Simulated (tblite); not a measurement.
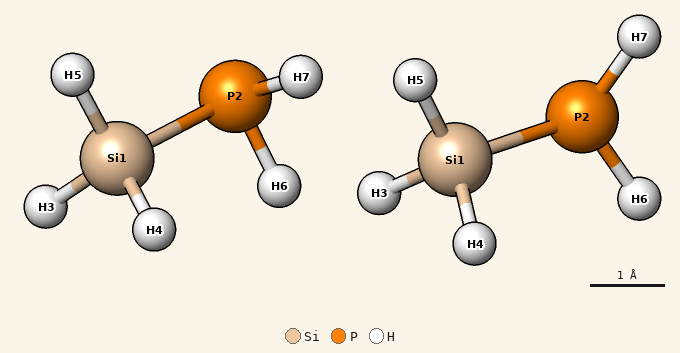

Two geometries of SiH₃PH₂, drawn at one scale. One is the start of a relaxation, the other its converged end. Style: ball-and-stick. Shown at a tilt.

The calculation used GFN2-xTB geometry optimisation, gas phase (tblite). 

**Which of the two is the end point?**

The left one is the relaxed one. The atom that moves furthest after the best rigid fit is H7 (0.63 Å). Largest moves by element: H 0.63 Å, P 0.34 Å, Si 0.06 Å. Near-neighbour distances that change, for instance: Si1–P2 2.175 → 2.235 Å, P2–H6 1.442 → 1.383 Å, Si1–H3 1.474 → 1.462 Å, Si1–H4 1.470 → 1.465 Å. Among the angles between lasting bonds that change: H6–P2–H7 115.0° → 92.5°, Si1–P2–H7 115.1° → 95.6°, Si1–P2–H6 114.0° → 95.8°. The energy falls by 19.7 kcal/mol in 50 geometry steps.

Timing: the GFN2-xTB geometry optimisation behind this (7 atoms in its input) took 0.14 s of wall time on one thread of AMD EPYC 7B13, with a peak memory of 0.18 GiB. The host was shared with other jobs, which can slow a run.
